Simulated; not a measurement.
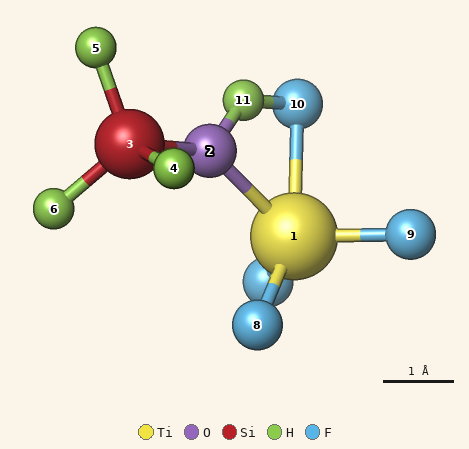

*The input geometry (ball-and-stick view, seen at a tilt; atoms are numbered from 1 in the order of the input). Sticks mark near contacts.*

## Molecular dynamics, with input and output: TiSiH4OF4 (part 1 of 4)

- system: TiSiH4OF4
- method: RHF/def2-SVP

It belongs to a series of runs on one base structure; here: dynamics from the highest image of the converged band. Figures and captions count atoms from 1; the log counts them from 0 in places.

Input:
```yaml
crystal:
  periodic: [false, false, false]
  atoms:
    - { symbol: Ti, position_ang: [0.078395, -0.263983, 0.03723] }
    - { symbol: O, position_ang: [-0.280483, -0.689913, 1.898545] }
    - { symbol: Si, position_ang: [-1.323214, -0.337556, 3.178206] }
    - { symbol: H, position_ang: [-2.692486, -0.706179, 2.781027] }
    - { symbol: H, position_ang: [-0.876212, -1.140942, 4.33067] }
    - { symbol: H, position_ang: [-1.230521, 1.101957, 3.474376] }
    - { symbol: F, position_ang: [1.364778, 0.789091, -0.390279] }
    - { symbol: F, position_ang: [-1.262853, 0.830206, 0.018802] }
    - { symbol: F, position_ang: [-0.36916, -1.349975, -1.214507] }
    - { symbol: F, position_ang: [1.370494, -1.626574, 0.854661] }
    - { symbol: H, position_ang: [0.66056, -1.381634, 1.713267] }
basis:
  gaussian: { orbitals: def2-SVP }
hamiltonian:
  xc: hf
md:
  timestep: 0.5
  n_steps: 200
  ensemble: nve
  temperature: 300.0
  initial_velocities: maxwell_boltzmann
  seed: 5793
```

Hardware: 4 threads of Arm Neoverse V2, 24 GiB of memory available, shared host.

Launched with:
```bash
dft run input.yaml --threads 4 --pin off --max-ram 5120MiB --backend cpu --events-out ev --progress --plain --runs-dir out
```

What the program printed:
```
Engine: dft, aarch64-unknown-linux-gnu
Functional definition: HF
  exchange = exact_x
  correlation = 0
1488 factors; integrals over basis functions are off by at most 5.6e-4 eV
mean field evaluation 1: about -43854.4258 eV, gradient 6.9e1 eV
mean field evaluation 2: about -43854.5414 eV, gradient 6.9e1 eV
mean field evaluation 4: about -43863.8228 eV, gradient 5.6e0 eV
mean field evaluation 8: about -43863.9317 eV, gradient 7.7e-1 eV
mean field -43863.93335938 eV, -1611.9698189154 hartree, gradient 2.4e-5 eV, S^2 0.000000; 0 other end points of the search recorded, 0 dependent functions left out
the calculation of the forces begins
reference -43863.93335938 eV, -1611.9698189154 hartree; 42, 42 occupied and 97, 97 virtual orbitals, 1488 factors
md step     0: t =     0.00 fs  T =   300.0 K  F+E_penalty+E_count = -43863.93335938 eV  E_kin = 0.349002 eV  conserved = -43863.58435739 eV  (41 SCF iters)
these checks for a lower state are left out or cut short: starts, cluster_reference, orbital_swaps, neighbouring_geometries, increment
1488 factors; integrals over basis functions are off by at most 5.7e-4 eV
mean field evaluation 16: about -43863.6995 eV, gradient 1.6e0 eV
mean field -43863.93011990 eV, -1611.9696998665 hartree, gradient 1.6e-5 eV, S^2 0.000000; 0 other end points of the search recorded, 0 dependent functions left out
the calculation of the forces begins
reference -43863.93011990 eV, -1611.9696998665 hartree; 42, 42 occupied and 97, 97 virtual orbitals, 1488 factors
md step     1: t =     0.50 fs  T =   297.2 K  F+E_penalty+E_count = -43863.93011990 eV  E_kin = 0.345787 eV  conserved = -43863.58433250 eV  (41 SCF iters)
[... from here on the SCF iterations and repeated set-up lines of each step are left out, up to the last step ...]
md step     2: t =     1.00 fs  T =   289.3 K  F+E_penalty+E_count = -43863.92079825 eV  E_kin = 0.336537 eV  conserved = -43863.58426116 eV  (41 SCF iters)
md step     3: t =     1.50 fs  T =   277.1 K  F+E_penalty+E_count = -43863.90652490 eV  E_kin = 0.322370 eV  conserved = -43863.58415522 eV  (41 SCF iters)
md step     4: t =     2.00 fs  T =   262.1 K  F+E_penalty+E_count = -43863.88897375 eV  E_kin = 0.304940 eV  conserved = -43863.58403399 eV  (41 SCF iters)
md step     5: t =     2.50 fs  T =   246.0 K  F+E_penalty+E_count = -43863.87005864 eV  E_kin = 0.286139 eV  conserved = -43863.58391978 eV  (41 SCF iters)
md step     6: t =     3.00 fs  T =   230.2 K  F+E_penalty+E_count = -43863.85158378 eV  E_kin = 0.267751 eV  conserved = -43863.58383272 eV  (41 SCF iters)
md step     7: t =     3.50 fs  T =   215.9 K  F+E_penalty+E_count = -43863.83492847 eV  E_kin = 0.251141 eV  conserved = -43863.58378730 eV  (41 SCF iters)
md step     8: t =     4.00 fs  T =   203.8 K  F+E_penalty+E_count = -43863.82083472 eV  E_kin = 0.237051 eV  conserved = -43863.58378384 eV  (41 SCF iters)
md step     9: t =     4.50 fs  T =   193.9 K  F+E_penalty+E_count = -43863.80936827 eV  E_kin = 0.225552 eV  conserved = -43863.58381677 eV  (41 SCF iters)
md step    10: t =     5.00 fs  T =   185.8 K  F+E_penalty+E_count = -43863.80002809 eV  E_kin = 0.216158 eV  conserved = -43863.58387009 eV  (41 SCF iters)
md step    11: t =     5.50 fs  T =   178.9 K  F+E_penalty+E_count = -43863.79198950 eV  E_kin = 0.208064 eV  conserved = -43863.58392504 eV  (41 SCF iters)
md step    12: t =     6.00 fs  T =   172.3 K  F+E_penalty+E_count = -43863.78439763 eV  E_kin = 0.200433 eV  conserved = -43863.58396436 eV  (41 SCF iters)
md step    13: t =     6.50 fs  T =   165.6 K  F+E_penalty+E_count = -43863.77664150 eV  E_kin = 0.192666 eV  conserved = -43863.58397592 eV  (41 SCF iters)
md step    14: t =     7.00 fs  T =   158.7 K  F+E_penalty+E_count = -43863.76855183 eV  E_kin = 0.184598 eV  conserved = -43863.58395406 eV  (41 SCF iters)
md step    15: t =     7.50 fs  T =   151.8 K  F+E_penalty+E_count = -43863.76049355 eV  E_kin = 0.176593 eV  conserved = -43863.58390051 eV  (41 SCF iters)
md step    16: t =     8.00 fs  T =   145.7 K  F+E_penalty+E_count = -43863.75334391 eV  E_kin = 0.169520 eV  conserved = -43863.58382379 eV  (41 SCF iters)
md step    17: t =     8.50 fs  T =   141.5 K  F+E_penalty+E_count = -43863.74836376 eV  E_kin = 0.164626 eV  conserved = -43863.58373753 eV  (41 SCF iters)
md step    18: t =     9.00 fs  T =   140.4 K  F+E_penalty+E_count = -43863.74698261 eV  E_kin = 0.163322 eV  conserved = -43863.58366050 eV  (41 SCF iters)
md step    19: t =     9.50 fs  T =   143.5 K  F+E_penalty+E_count = -43863.75051901 eV  E_kin = 0.166909 eV  conserved = -43863.58360985 eV  (68 SCF iters)
md step    20: t =    10.00 fs  T =   151.5 K  F+E_penalty+E_count = -43863.75989710 eV  E_kin = 0.176295 eV  conserved = -43863.58360183 eV  (41 SCF iters)
md step    21: t =    10.50 fs  T =   164.8 K  F+E_penalty+E_count = -43863.77540897 eV  E_kin = 0.191766 eV  conserved = -43863.58364248 eV  (41 SCF iters)
md step    22: t =    11.00 fs  T =   183.0 K  F+E_penalty+E_count = -43863.79661661 eV  E_kin = 0.212891 eV  conserved = -43863.58372513 eV  (41 SCF iters)
md step    23: t =    11.50 fs  T =   205.1 K  F+E_penalty+E_count = -43863.82244687 eV  E_kin = 0.238618 eV  conserved = -43863.58382899 eV  (41 SCF iters)
md step    24: t =    12.00 fs  T =   230.0 K  F+E_penalty+E_count = -43863.85148469 eV  E_kin = 0.267556 eV  conserved = -43863.58392820 eV  (41 SCF iters)
md step    25: t =    12.50 fs  T =   256.5 K  F+E_penalty+E_count = -43863.88235035 eV  E_kin = 0.298347 eV  conserved = -43863.58400333 eV  (41 SCF iters)
md step    26: t =    13.00 fs  T =   283.6 K  F+E_penalty+E_count = -43863.91396562 eV  E_kin = 0.329910 eV  conserved = -43863.58405534 eV  (40 SCF iters)
md step    27: t =    13.50 fs  T =   310.7 K  F+E_penalty+E_count = -43863.94552224 eV  E_kin = 0.361415 eV  conserved = -43863.58410720 eV  (40 SCF iters)
md step    28: t =    14.00 fs  T =   336.9 K  F+E_penalty+E_count = -43863.97616170 eV  E_kin = 0.391978 eV  conserved = -43863.58418358 eV  (40 SCF iters)
md step    29: t =    14.50 fs  T =   361.4 K  F+E_penalty+E_count = -43864.00465886 eV  E_kin = 0.420376 eV  conserved = -43863.58428281 eV  (40 SCF iters)
md step    30: t =    15.00 fs  T =   382.6 K  F+E_penalty+E_count = -43864.02949168 eV  E_kin = 0.445123 eV  conserved = -43863.58436853 eV  (40 SCF iters)
md step    31: t =    15.50 fs  T =   399.7 K  F+E_penalty+E_count = -43864.04940573 eV  E_kin = 0.465015 eV  conserved = -43863.58439105 eV  (41 SCF iters)
md step    32: t =    16.00 fs  T =   412.5 K  F+E_penalty+E_count = -43864.06415429 eV  E_kin = 0.479832 eV  conserved = -43863.58432213 eV  (40 SCF iters)
md step    33: t =    16.50 fs  T =   421.8 K  F+E_penalty+E_count = -43864.07490571 eV  E_kin = 0.490730 eV  conserved = -43863.58417620 eV  (41 SCF iters)
md step    34: t =    17.00 fs  T =   429.8 K  F+E_penalty+E_count = -43864.08401333 eV  E_kin = 0.500010 eV  conserved = -43863.58400352 eV  (40 SCF iters)
md step    35: t =    17.50 fs  T =   438.7 K  F+E_penalty+E_count = -43864.09423348 eV  E_kin = 0.510366 eV  conserved = -43863.58386796 eV  (40 SCF iters)
md step    36: t =    18.00 fs  T =   450.3 K  F+E_penalty+E_count = -43864.10772820 eV  E_kin = 0.523905 eV  conserved = -43863.58382291 eV  (40 SCF iters)
md step    37: t =    18.50 fs  T =   465.3 K  F+E_penalty+E_count = -43864.12522279 eV  E_kin = 0.541328 eV  conserved = -43863.58389516 eV  (41 SCF iters)
md step    38: t =    19.00 fs  T =   482.7 K  F+E_penalty+E_count = -43864.14558161 eV  E_kin = 0.561504 eV  conserved = -43863.58407792 eV  (40 SCF iters)
md step    39: t =    19.50 fs  T =   500.0 K  F+E_penalty+E_count = -43864.16594175 eV  E_kin = 0.581617 eV  conserved = -43863.58432458 eV  (40 SCF iters)
md step    40: t =    20.00 fs  T =   514.0 K  F+E_penalty+E_count = -43864.18247197 eV  E_kin = 0.597919 eV  conserved = -43863.58455273 eV  (41 SCF iters)
md step    41: t =    20.50 fs  T =   521.8 K  F+E_penalty+E_count = -43864.19169443 eV  E_kin = 0.607034 eV  conserved = -43863.58466050 eV  (40 SCF iters)
md step    42: t =    21.00 fs  T =   522.2 K  F+E_penalty+E_count = -43864.19206575 eV  E_kin = 0.607495 eV  conserved = -43863.58457064 eV  (40 SCF iters)
md step    43: t =    21.50 fs  T =   516.5 K  F+E_penalty+E_count = -43864.18511676 eV  E_kin = 0.600826 eV  conserved = -43863.58429078 eV  (41 SCF iters)
md step    44: t =    22.00 fs  T =   508.3 K  F+E_penalty+E_count = -43864.17524729 eV  E_kin = 0.591301 eV  conserved = -43863.58394619 eV  (41 SCF iters)
md step    45: t =    22.50 fs  T =   502.1 K  F+E_penalty+E_count = -43864.16778442 eV  E_kin = 0.584066 eV  conserved = -43863.58371851 eV  (41 SCF iters)
md step    46: t =    23.00 fs  T =   500.7 K  F+E_penalty+E_count = -43864.16625290 eV  E_kin = 0.582538 eV  conserved = -43863.58371532 eV  (41 SCF iters)
md step    47: t =    23.50 fs  T =   504.5 K  F+E_penalty+E_count = -43864.17077866 eV  E_kin = 0.586894 eV  conserved = -43863.58388469 eV  (41 SCF iters)
md step    48: t =    24.00 fs  T =   511.2 K  F+E_penalty+E_count = -43864.17882315 eV  E_kin = 0.594748 eV  conserved = -43863.58407475 eV  (40 SCF iters)
md step    49: t =    24.50 fs  T =   518.6 K  F+E_penalty+E_count = -43864.18744840 eV  E_kin = 0.603288 eV  conserved = -43863.58416026 eV  (40 SCF iters)
md step    50: t =    25.00 fs  T =   525.3 K  F+E_penalty+E_count = -43864.19524538 eV  E_kin = 0.611127 eV  conserved = -43863.58411790 eV  (41 SCF iters)
md step    51: t =    25.50 fs  T =   531.9 K  F+E_penalty+E_count = -43864.20276406 eV  E_kin = 0.618755 eV  conserved = -43863.58400949 eV  (40 SCF iters)
md step    52: t =    26.00 fs  T =   539.6 K  F+E_penalty+E_count = -43864.21163194 eV  E_kin = 0.627713 eV  conserved = -43863.58391933 eV  (41 SCF iters)
md step    53: t =    26.50 fs  T =   549.6 K  F+E_penalty+E_count = -43864.22323780 eV  E_kin = 0.639324 eV  conserved = -43863.58391338 eV  (66 SCF iters)
md step    54: t =    27.00 fs  T =   561.9 K  F+E_penalty+E_count = -43864.23769323 eV  E_kin = 0.653678 eV  conserved = -43863.58401508 eV  (41 SCF iters)
md step    55: t =    27.50 fs  T =   575.3 K  F+E_penalty+E_count = -43864.25343343 eV  E_kin = 0.669228 eV  conserved = -43863.58420559 eV  (40 SCF iters)
md step    56: t =    28.00 fs  T =   587.2 K  F+E_penalty+E_count = -43864.26752351 eV  E_kin = 0.683099 eV  conserved = -43863.58442457 eV  (40 SCF iters)
md step    57: t =    28.50 fs  T =   594.9 K  F+E_penalty+E_count = -43864.27663827 eV  E_kin = 0.692059 eV  conserved = -43863.58457911 eV  (40 SCF iters)
md step    58: t =    29.00 fs  T =   596.5 K  F+E_penalty+E_count = -43864.27853511 eV  E_kin = 0.693962 eV  conserved = -43863.58457316 eV  (41 SCF iters)
md step    59: t =    29.50 fs  T =   592.4 K  F+E_penalty+E_count = -43864.27352021 eV  E_kin = 0.689156 eV  conserved = -43863.58436423 eV  (40 SCF iters)
md step    60: t =    30.00 fs  T =   585.4 K  F+E_penalty+E_count = -43864.26501777 eV  E_kin = 0.680994 eV  conserved = -43863.58402395 eV  (41 SCF iters)
md step    61: t =    30.50 fs  T =   579.9 K  F+E_penalty+E_count = -43864.25838552 eV  E_kin = 0.674651 eV  conserved = -43863.58373431 eV  (40 SCF iters)
md step    62: t =    31.00 fs  T =   579.8 K  F+E_penalty+E_count = -43864.25813003 eV  E_kin = 0.674454 eV  conserved = -43863.58367624 eV  (40 SCF iters)
md step    63: t =    31.50 fs  T =   585.7 K  F+E_penalty+E_count = -43864.26521157 eV  E_kin = 0.681328 eV  conserved = -43863.58388373 eV  (40 SCF iters)
md step    64: t =    32.00 fs  T =   595.1 K  F+E_penalty+E_count = -43864.27652415 eV  E_kin = 0.692306 eV  conserved = -43863.58421802 eV  (40 SCF iters)
md step    65: t =    32.50 fs  T =   603.8 K  F+E_penalty+E_count = -43864.28694662 eV  E_kin = 0.702459 eV  conserved = -43863.58448764 eV  (41 SCF iters)
md step    66: t =    33.00 fs  T =   608.3 K  F+E_penalty+E_count = -43864.29225674 eV  E_kin = 0.707676 eV  conserved = -43863.58458060 eV  (40 SCF iters)
md step    67: t =    33.50 fs  T =   607.2 K  F+E_penalty+E_count = -43864.29090056 eV  E_kin = 0.706395 eV  conserved = -43863.58450562 eV  (41 SCF iters)
md step    68: t =    34.00 fs  T =   601.4 K  F+E_penalty+E_count = -43864.28394503 eV  E_kin = 0.699599 eV  conserved = -43863.58434613 eV  (40 SCF iters)
md step    69: t =    34.50 fs  T =   592.8 K  F+E_penalty+E_count = -43864.27384379 eV  E_kin = 0.689649 eV  conserved = -43863.58419453 eV  (40 SCF iters)
md step    70: t =    35.00 fs  T =   583.5 K  F+E_penalty+E_count = -43864.26297914 eV  E_kin = 0.678863 eV  conserved = -43863.58411592 eV  (40 SCF iters)
md step    71: t =    35.50 fs  T =   574.6 K  F+E_penalty+E_count = -43864.25261199 eV  E_kin = 0.668479 eV  conserved = -43863.58413303 eV  (40 SCF iters)
md step    72: t =    36.00 fs  T =   565.9 K  F+E_penalty+E_count = -43864.24251654 eV  E_kin = 0.658295 eV  conserved = -43863.58422145 eV  (40 SCF iters)
md step    73: t =    36.50 fs  T =   556.2 K  F+E_penalty+E_count = -43864.23137931 eV  E_kin = 0.647066 eV  conserved = -43863.58431381 eV  (40 SCF iters)
md step    74: t =    37.00 fs  T =   544.6 K  F+E_penalty+E_count = -43864.21788725 eV  E_kin = 0.633571 eV  conserved = -43863.58431635 eV  (40 SCF iters)
md step    75: t =    37.50 fs  T =   531.2 K  F+E_penalty+E_count = -43864.20215992 eV  E_kin = 0.617998 eV  conserved = -43863.58416228 eV  (40 SCF iters)
md step    76: t =    38.00 fs  T =   518.2 K  F+E_penalty+E_count = -43864.18671370 eV  E_kin = 0.602836 eV  conserved = -43863.58387812 eV  (40 SCF iters)
md step    77: t =    38.50 fs  T =   509.2 K  F+E_penalty+E_count = -43864.17596262 eV  E_kin = 0.592352 eV  conserved = -43863.58361099 eV  (40 SCF iters)
md step    78: t =    39.00 fs  T =   507.5 K  F+E_penalty+E_count = -43864.17395196 eV  E_kin = 0.590404 eV  conserved = -43863.58354772 eV  (40 SCF iters)
md step    79: t =    39.50 fs  T =   513.9 K  F+E_penalty+E_count = -43864.18159737 eV  E_kin = 0.597838 eV  conserved = -43863.58375903 eV  (40 SCF iters)
md step    80: t =    40.00 fs  T =   525.7 K  F+E_penalty+E_count = -43864.19566142 eV  E_kin = 0.611533 eV  conserved = -43863.58412880 eV  (40 SCF iters)
md step    81: t =    40.50 fs  T =   538.1 K  F+E_penalty+E_count = -43864.21048204 eV  E_kin = 0.626035 eV  conserved = -43863.58444673 eV  (40 SCF iters)
md step    82: t =    41.00 fs  T =   547.2 K  F+E_penalty+E_count = -43864.22111796 eV  E_kin = 0.636551 eV  conserved = -43863.58456745 eV  (40 SCF iters)
md step    83: t =    41.50 fs  T =   551.1 K  F+E_penalty+E_count = -43864.22561737 eV  E_kin = 0.641139 eV  conserved = -43863.58447816 eV  (40 SCF iters)
md step    84: t =    42.00 fs  T =   551.0 K  F+E_penalty+E_count = -43864.22529235 eV  E_kin = 0.641027 eV  conserved = -43863.58426536 eV  (40 SCF iters)
md step    85: t =    42.50 fs  T =   549.6 K  F+E_penalty+E_count = -43864.22343235 eV  E_kin = 0.639389 eV  conserved = -43863.58404320 eV  (40 SCF iters)
md step    86: t =    43.00 fs  T =   549.8 K  F+E_penalty+E_count = -43864.22351651 eV  E_kin = 0.639613 eV  conserved = -43863.58390383 eV  (66 SCF iters)
md step    87: t =    43.50 fs  T =   553.4 K  F+E_penalty+E_count = -43864.22773651 eV  E_kin = 0.643841 eV  conserved = -43863.58389504 eV  (40 SCF iters)
md step    88: t =    44.00 fs  T =   560.6 K  F+E_penalty+E_count = -43864.23622610 eV  E_kin = 0.652214 eV  conserved = -43863.58401253 eV  (40 SCF iters)
md step    89: t =    44.50 fs  T =   569.9 K  F+E_penalty+E_count = -43864.24714601 eV  E_kin = 0.662947 eV  conserved = -43863.58419877 eV  (40 SCF iters)
md step    90: t =    45.00 fs  T =   578.8 K  F+E_penalty+E_count = -43864.25763615 eV  E_kin = 0.673284 eV  conserved = -43863.58435236 eV  (40 SCF iters)
md step    91: t =    45.50 fs  T =   585.4 K  F+E_penalty+E_count = -43864.26541159 eV  E_kin = 0.681041 eV  conserved = -43863.58437107 eV  (40 SCF iters)
md step    92: t =    46.00 fs  T =   589.7 K  F+E_penalty+E_count = -43864.27029634 eV  E_kin = 0.686071 eV  conserved = -43863.58422557 eV  (40 SCF iters)
md step    93: t =    46.50 fs  T =   593.6 K  F+E_penalty+E_count = -43864.27457817 eV  E_kin = 0.690563 eV  conserved = -43863.58401562 eV  (40 SCF iters)
md step    94: t =    47.00 fs  T =   599.6 K  F+E_penalty+E_count = -43864.28142764 eV  E_kin = 0.697502 eV  conserved = -43863.58392600 eV  (40 SCF iters)
md step    95: t =    47.50 fs  T =   608.6 K  F+E_penalty+E_count = -43864.29212917 eV  E_kin = 0.708055 eV  conserved = -43863.58407401 eV  (40 SCF iters)
md step    96: t =    48.00 fs  T =   618.9 K  F+E_penalty+E_count = -43864.30435823 eV  E_kin = 0.719966 eV  conserved = -43863.58439259 eV  (40 SCF iters)
md step    97: t =    48.50 fs  T =   626.2 K  F+E_penalty+E_count = -43864.31319444 eV  E_kin = 0.728515 eV  conserved = -43863.58467950 eV  (40 SCF iters)
md step    98: t =    49.00 fs  T =   627.0 K  F+E_penalty+E_count = -43864.31414248 eV  E_kin = 0.729379 eV  conserved = -43863.58476324 eV  (40 SCF iters)
md step    99: t =    49.50 fs  T =   619.9 K  F+E_penalty+E_count = -43864.30577092 eV  E_kin = 0.721161 eV  conserved = -43863.58460949 eV  (40 SCF iters)
md step   100: t =    50.00 fs  T =   606.9 K  F+E_penalty+E_count = -43864.29032430 eV  E_kin = 0.706018 eV  conserved = -43863.58430649 eV  (40 SCF iters)
md step   101: t =    50.50 fs  T =   591.8 K  F+E_penalty+E_count = -43864.27243683 eV  E_kin = 0.688449 eV  conserved = -43863.58398744 eV  (40 SCF iters)
md step   102: t =    51.00 fs  T =   578.8 K  F+E_penalty+E_count = -43864.25710482 eV  E_kin = 0.673299 eV  conserved = -43863.58380599 eV  (40 SCF iters)
md step   103: t =    51.50 fs  T =   570.7 K  F+E_penalty+E_count = -43864.24769581 eV  E_kin = 0.663946 eV  conserved = -43863.58374952 eV  (40 SCF iters)
md step   104: t =    52.00 fs  T =   568.4 K  F+E_penalty+E_count = -43864.24511661 eV  E_kin = 0.661254 eV  conserved = -43863.58386248 eV  (40 SCF iters)
md step   105: t =    52.50 fs  T =   570.3 K  F+E_penalty+E_count = -43864.24755188 eV  E_kin = 0.663459 eV  conserved = -43863.58409254 eV  (40 SCF iters)
md step   106: t =    53.00 fs  T =   573.4 K  F+E_penalty+E_count = -43864.25135904 eV  E_kin = 0.667023 eV  conserved = -43863.58433653 eV  (40 SCF iters)
md step   107: t =    53.50 fs  T =   574.4 K  F+E_penalty+E_count = -43864.25270740 eV  E_kin = 0.668234 eV  conserved = -43863.58447379 eV  (40 SCF iters)
md step   108: t =    54.00 fs  T =   571.6 K  F+E_penalty+E_count = -43864.24942974 eV  E_kin = 0.664997 eV  conserved = -43863.58443311 eV  (40 SCF iters)
```

Time and hardware: the run behind this (11 atoms in its input) took 5.8 min (wall time) on 4 threads of Arm Neoverse V2. The machine was shared, so the time is rough. The program was a development build.
